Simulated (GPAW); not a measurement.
# Antimonene monolayer in an electric field

Wanted: the out-of-plane polarisability of antimonene monolayer.

Method: GPAW, PAW setups; layer in a repeated cell with vacuum, relaxation of atoms and in-plane cell, in the first sound run; inputs show where later runs differ, in GPAW 26.7.0.

### Step 1. The starting structure

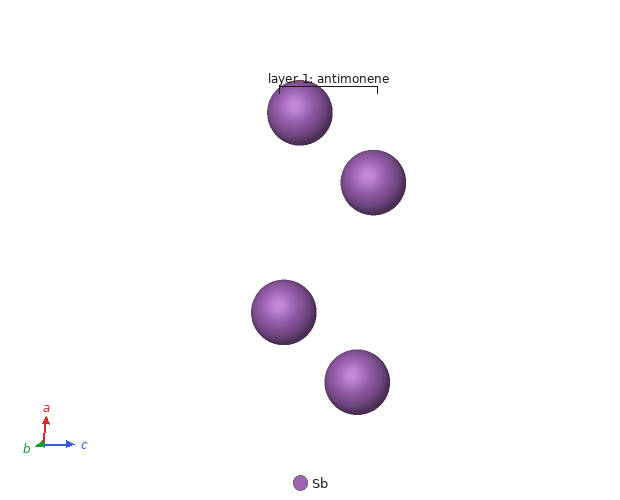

The cell as given, from the side, with the c axis across the page (antimony purple). 2×1×1 cells are drawn.

The cell holds 2 atoms: 2 Sb. Cell: a = 4.120 Å, b = 4.120 Å, c = 15.650 Å, α = 90.0°, β = 90.0°, γ = 120.0°. Vacuum lies along c.

### Step 2. Relaxation

The atoms are relaxed first, since the surface dipole, and with it the work function, follows the positions of the outer layers.

run.py reads:

```python
import json
import numpy as np
from ase import Atoms
from ase.filters import FrechetCellFilter
from ase.optimize import BFGS
from gpaw import GPAW, PW

slab = Atoms(
    ['Sb', 'Sb'],
    positions=[
        [2.06000, 1.18934, 7.00000],
        [-0.00000, 2.37868, 8.65000]],
    cell=[[4.12, 0.0, 0.0], [-2.06, 3.56802, 0.0], [0.0, 0.0, 15.65]],
    pbc=[True, True, True])

slab.calc = GPAW(mode=PW(600), xc='PBE', kpts={'size': (9, 9, 1), 'gamma': True},
                 occupations={'name': 'fermi-dirac', 'width': 0.05}, nbands='160%',
                 convergence={'density': 1e-05}, maxiter=200,
                 symmetry={'tolerance': 1e-3}, txt='slab.txt')
result = {}
# The in-plane cell is free; stress needs a cell that repeats along all three vectors
path = []
opt = BFGS(FrechetCellFilter(slab, mask=[1, 1, 0, 0, 0, 1]), maxstep=0.2)
opt.attach(lambda: path.append((slab.get_potential_energy(), slab.positions.tolist(), slab.get_forces().tolist())))
result['relaxed'] = bool(opt.run(fmax=0.02, steps=45))
result['path'] = path
result['cell'] = slab.cell.tolist()
print('in-plane lattice', slab.cell.cellpar().round(4)[[0, 1, 5]])
energy = slab.get_potential_energy()
fermi = slab.calc.get_fermi_level()
v = slab.calc.get_electrostatic_potential().mean((0, 1)) - fermi
n = slab.calc.get_pseudo_density().mean((0, 1))
L = slab.cell[2, 2]
z = np.arange(len(v)) * L / len(v)
low, high = slab.positions[:, 2].min(), slab.positions[:, 2].max()
below, above = np.interp([low - 4.8, high + 4.8], z, v)
slopes = [np.interp(x, z, np.gradient(v, z)) for x in (low - 4.8, high + 4.8)]
eps = np.array([[slab.calc.get_eigenvalues(k, s) for k in range(len(slab.calc.get_ibz_k_points()))]
                for s in range(slab.calc.get_number_of_spins())]) - fermi
top, bottom = eps[eps < 0].max(), eps[eps > 0].min()
dipole = slab.get_dipole_moment()[2]
print(f'energy {energy:.4f} eV, Fermi level {fermi:.4f} eV, dipole {dipole:.5f} e A')
print(f'potential 4.8 A off the faces, from the Fermi level: lower {below:.4f} eV, upper {above:.4f} eV')
print(f'slope of the potential there: lower {slopes[0]:.5f}, upper {slopes[1]:.5f} eV/A')
print(f'nearest levels on the mesh: {top:.4f} and {bottom:.4f} eV')
print('magnetic moment', round(slab.get_magnetic_moment(), 3))
result.update(energy=energy, fermi=fermi, dipole=dipole, below=below, above=above, slopes=slopes, edges=[top, bottom],
              z=z.tolist(), v=v.tolist(), n=n.tolist(), positions=slab.positions.tolist(),
              forces=slab.get_forces(apply_constraint=False).tolist(), moments=slab.get_magnetic_moments().tolist())
json.dump(result, open('result.json', 'w'))
```

Run with:

```console
OMP_NUM_THREADS=1 OPENBLAS_NUM_THREADS=1 python run.py
```

What it wrote:

```text
Step          Energy          fmax
BFGS:    0       -8.661943        0.155798
BFGS:    1       -8.662710        0.108247
BFGS:    2       -8.663401        0.002729
in-plane lattice [  4.1115   4.1115 120.    ]
energy -8.6634 eV, Fermi level -1.3113 eV, dipole 0.00007 e A
potential 4.8 A off the faces, from the Fermi level: lower 4.2319 eV, upper 4.2319 eV
slope of the potential there: lower -0.00053, upper 0.00053 eV/A
nearest levels on the mesh: -0.6221 and 0.6782 eV
magnetic moment 0.0
```

Wall time 75 s (1 thread of Arm Neoverse V2, shared host); peak memory 0.3 GiB.

This step gave:

```yaml
dipole_along_the_normal: 6.63e-5 e·Å
levels_nearest_the_fermi_level_on_the_mesh: -0.6221, 0.6782 eV from the Fermi level
```

Table of electrostatic potential energy of an electron (without an applied field's), less the Fermi level, planar mean by z:

```
z (Å)  electrostatic potential energy of an electron (without an applied field's), less the Fermi level, planar mean (eV)
    0                                                                                                                4.23
    1                                                                                                                4.23
    2                                                                                                                4.23
    3                                                                                                                4.23
    4                                                                                                                4.21
    5                                                                                                                4.00
    6                                                                                                                1.18
    7                                                                                                               -13.9
    8                                                                                                               -5.94
    9                                                                                                               -8.94
   10                                                                                                                2.98
   11                                                                                                                4.14
   12                                                                                                                4.22
   13                                                                                                                4.23
   14                                                                                                                4.23
   15                                                                                                                4.23
```

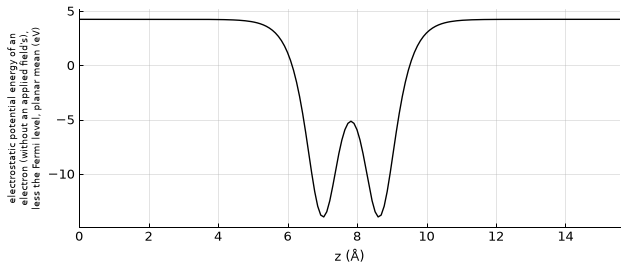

Electrostatic potential energy of an electron (without an applied field's), less the Fermi level, planar mean, plotted against z.

Pseudo valence density, planar mean against z:

```
z (Å)  pseudo valence density, planar mean (e/Å³)
    2                                      4.2e-6
    4                                      6.5e-4
    6                                       0.104
    8                                       0.338
   10                                      0.0460
   12                                      2.7e-4
   14                                      1.8e-6
```

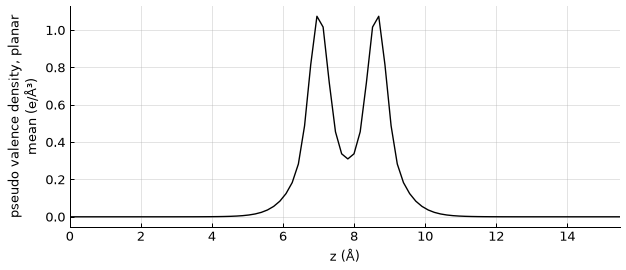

Pseudo valence density, planar mean, plotted against z.

The relaxation lowered the energy of the cell by 0.00146 eV (energies extrapolated to zero smearing; the optimiser's log prints free energies). The largest force left on a free atom is 7.2e-4 eV/Å.

### Step 3. The slab's potential

The work function is the vacuum plateau of the electrostatic potential less the Fermi level; a dipole layer lets the two faces have plateaus of their own.

This step: GPAW, PAW setups; slab in vacuum (GPAW 26.7.0).

Edit run.py of step 2 so:

```diff
@@ -3,4 +3,2 @@
 from ase import Atoms
-from ase.filters import FrechetCellFilter
-from ase.optimize import BFGS
 from gpaw import GPAW, PW
@@ -10,20 +8,13 @@
     positions=[
-        [2.06000, 1.18934, 7.00000],
-        [-0.00000, 2.37868, 8.65000]],
-    cell=[[4.12, 0.0, 0.0], [-2.06, 3.56802, 0.0], [0.0, 0.0, 15.65]],
-    pbc=[True, True, True])
+        [2.05575, 1.18689, 7.00000],
+        [-0.00000, 2.37378, 8.63548]],
+    cell=[[4.11151, 0.0, 0.0], [-2.05575, 3.56067, 0.0], [0.0, 0.0, 15.6355]],
+    pbc=[True, True, False])
 
-slab.calc = GPAW(mode=PW(600), xc='PBE', kpts={'size': (9, 9, 1), 'gamma': True},
+slab.calc = GPAW(mode=PW(400), xc='PBE', kpts={'size': (9, 9, 1), 'gamma': True},
                  occupations={'name': 'fermi-dirac', 'width': 0.05}, nbands='160%',
                  convergence={'density': 1e-05}, maxiter=200,
+                 poissonsolver={'dipolelayer': 'xy'},
                  symmetry={'tolerance': 1e-3}, txt='slab.txt')
 result = {}
-# The in-plane cell is free; stress needs a cell that repeats along all three vectors
-path = []
-opt = BFGS(FrechetCellFilter(slab, mask=[1, 1, 0, 0, 0, 1]), maxstep=0.2)
-opt.attach(lambda: path.append((slab.get_potential_energy(), slab.positions.tolist(), slab.get_forces().tolist())))
-result['relaxed'] = bool(opt.run(fmax=0.02, steps=45))
-result['path'] = path
-result['cell'] = slab.cell.tolist()
-print('in-plane lattice', slab.cell.cellpar().round(4)[[0, 1, 5]])
 energy = slab.get_potential_energy()
```

What it wrote:

```text
energy -8.4072 eV, Fermi level -1.3073 eV, dipole -0.00004 e A
potential 4.8 A off the faces, from the Fermi level: lower 4.2310 eV, upper 4.2328 eV
slope of the potential there: lower -0.00061, upper 0.00061 eV/A
nearest levels on the mesh: -0.6218 and 0.6778 eV
magnetic moment 0.0
```

Run time: 15 s. Hardware: 1 thread; peak memory 0.19 GiB.

This step gave:

```
dipole along the normal                    : -4.23e-5 e·Å
levels nearest the Fermi level on the mesh : -0.6218, 0.6778 eV from the Fermi level
upper work function                        : 4.233 eV
lower work function                        : 4.231 eV
upper ionisation energy                    : 4.855 eV
```

The electrostatic potential energy of an electron (without an applied field's), less the Fermi level, planar mean by z:

```
z (Å)  electrostatic potential energy of an electron (without an applied field's), less the Fermi level, planar mean (eV)
    0                                                                                                                4.23
    2                                                                                                                4.23
    4                                                                                                                4.21
    6                                                                                                                1.09
    8                                                                                                               -6.06
   10                                                                                                                3.00
   12                                                                                                                4.23
   14                                                                                                                4.23
```

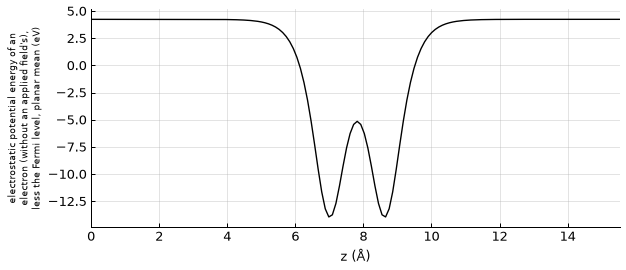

Electrostatic potential energy of an electron (without an applied field's), less the Fermi level, planar mean, plotted against z.

The pseudo valence density, planar mean by z:

```
z (Å)  pseudo valence density, planar mean (e/Å³)
    2                                      4.6e-6
    4                                      6.8e-4
    6                                       0.106
    8                                       0.357
   10                                      0.0445
   12                                      2.7e-4
   14                                      2.1e-6
```

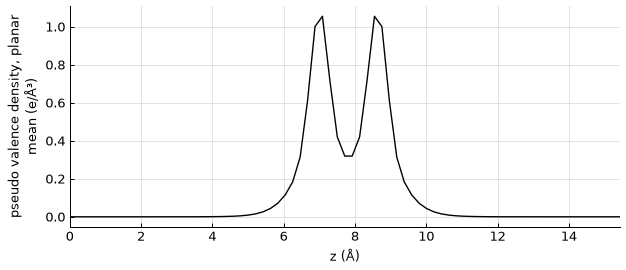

Pseudo valence density, planar mean against z.

The layer is gapped, so the Fermi level lies somewhere inside the gap, set by smearing and numerics, and these work functions are no property of the material; the band edges below the vacuum level are. The potential is flat to 6.1e-4 eV/Å where it is read, so the vacuum is wide enough.

### Step 4. Field on

A uniform field along the normal polarises the slab; the atoms stay fixed, so this is the electronic response alone.

Edit run.py of step 3 so:

```diff
@@ -4,2 +4,3 @@
 from gpaw import GPAW, PW
+from gpaw.external import ConstantElectricField
 
@@ -17,2 +18,3 @@
                  poissonsolver={'dipolelayer': 'xy'},
+                 external=ConstantElectricField(-0.2, [0, 0, 1]),
                  symmetry={'tolerance': 1e-3}, txt='slab.txt')
```

What it wrote:

```text
energy -8.4146 eV, Fermi level -1.3106 eV, dipole -0.07327 e A
potential 4.8 A off the faces, from the Fermi level: lower 3.7839 eV, upper 4.6897 eV
slope of the potential there: lower -0.00042, upper 0.00086 eV/A
nearest levels on the mesh: -0.6215 and 0.6775 eV
magnetic moment 0.0
```

Wall time 48 s (1 thread); peak memory 0.26 GiB.

This step gave:

```yaml
dipole_along_the_normal: -0.07327 e·Å
levels_nearest_the_fermi_level_on_the_mesh: -0.6215, 0.6775 eV from the Fermi level
potential_below_the_slab_the_applied_field_s_own_ramp_left_out: 3.784 eV from the Fermi level
potential_above_the_slab_the_applied_field_s_own_ramp_left_out: 4.690 eV from the Fermi level
```

Table of electrostatic potential energy of an electron (without an applied field's), less the Fermi level, planar mean by z:

```
z (Å)  electrostatic potential energy of an electron (without an applied field's), less the Fermi level, planar mean (eV)
    0                                                                                                                4.24
    1                                                                                                                3.78
    2                                                                                                                3.78
    3                                                                                                                3.78
    4                                                                                                                3.77
    5                                                                                                                3.57
    6                                                                                                               0.754
    7                                                                                                               -14.1
    8                                                                                                               -6.02
    9                                                                                                               -8.55
   10                                                                                                                3.38
   11                                                                                                                4.58
   12                                                                                                                4.68
   13                                                                                                                4.69
   14                                                                                                                4.69
   15                                                                                                                4.69
```

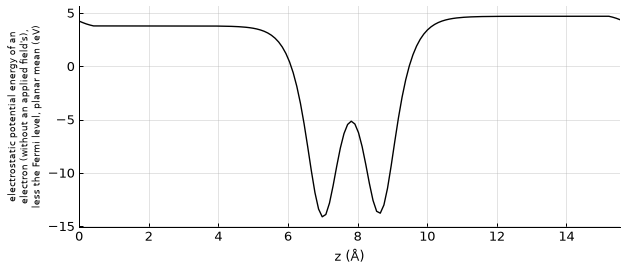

Electrostatic potential energy of an electron (without an applied field's), less the Fermi level, planar mean against z.

The dipole is now -0.0733 e Å, against -4.2e-5 in the run without a field.

### Step 5. In a field

Edit run.py of step 4 so:

```diff
@@ -18,3 +18,3 @@
                  poissonsolver={'dipolelayer': 'xy'},
-                 external=ConstantElectricField(-0.2, [0, 0, 1]),
+                 external=ConstantElectricField(-0.1, [0, 0, 1]),
                  symmetry={'tolerance': 1e-3}, txt='slab.txt')
```

What it wrote:

```text
energy -8.4091 eV, Fermi level -1.3080 eV, dipole -0.03662 e A
potential 4.8 A off the faces, from the Fermi level: lower 4.0066 eV, upper 4.4593 eV
slope of the potential there: lower -0.00049, upper 0.00071 eV/A
nearest levels on the mesh: -0.6217 and 0.6777 eV
magnetic moment 0.0
```

The job ended after 48 s (1 thread; peak memory 0.26 GiB).

This step gave:

| Item | Value |
| --- | --- |
| dipole along the normal | -0.03662 e·Å |
| levels nearest the Fermi level on the mesh | -0.6217, 0.6777 eV from the Fermi level |
| potential below the slab, the applied field's own ramp left out | 4.007 eV from the Fermi level |
| potential above the slab, the applied field's own ramp left out | 4.459 eV from the Fermi level |

Electrostatic potential energy of an electron (without an applied field's), less the Fermi level, planar mean against z:

```
z (Å)  electrostatic potential energy of an electron (without an applied field's), less the Fermi level, planar mean (eV)
    0                                                                                                                4.23
    2                                                                                                                4.01
    4                                                                                                                3.99
    6                                                                                                               0.924
    8                                                                                                               -6.04
   10                                                                                                                3.19
   12                                                                                                                4.45
   14                                                                                                                4.46
```

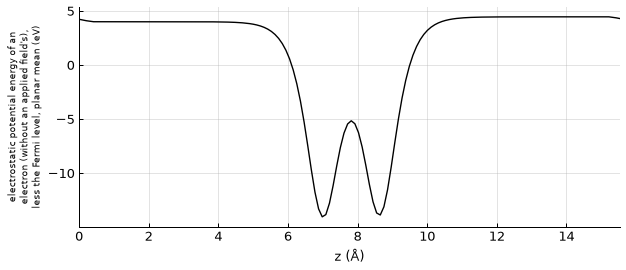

Electrostatic potential energy of an electron (without an applied field's), less the Fermi level, planar mean against z.

The dipole is now -0.0366 e Å, against -4.2e-5 in the run without a field.

### Step 6. Field on

Edit run.py of step 5 so:

```diff
@@ -18,3 +18,3 @@
                  poissonsolver={'dipolelayer': 'xy'},
-                 external=ConstantElectricField(-0.1, [0, 0, 1]),
+                 external=ConstantElectricField(-0.05, [0, 0, 1]),
                  symmetry={'tolerance': 1e-3}, txt='slab.txt')
```

What it wrote:

```text
energy -8.4077 eV, Fermi level -1.3074 eV, dipole -0.01831 e A
potential 4.8 A off the faces, from the Fermi level: lower 4.1188 eV, upper 4.3452 eV
slope of the potential there: lower -0.00053, upper 0.00064 eV/A
nearest levels on the mesh: -0.6218 and 0.6778 eV
magnetic moment 0.0
```

Elapsed: 52 s, on 1 thread; peak memory 0.26 GiB.

(Part 1 of 2 ends here.)

[Logs are printed without paths, hosts, clocks, repeated set-up lines and the standing remarks that a program may print on its own settings, such as how far it seeks lower states.]

[Hosts, paths, dates, database ids (printed as entryN), source tags and the programs' standing remarks are cut or masked in the printed files.]
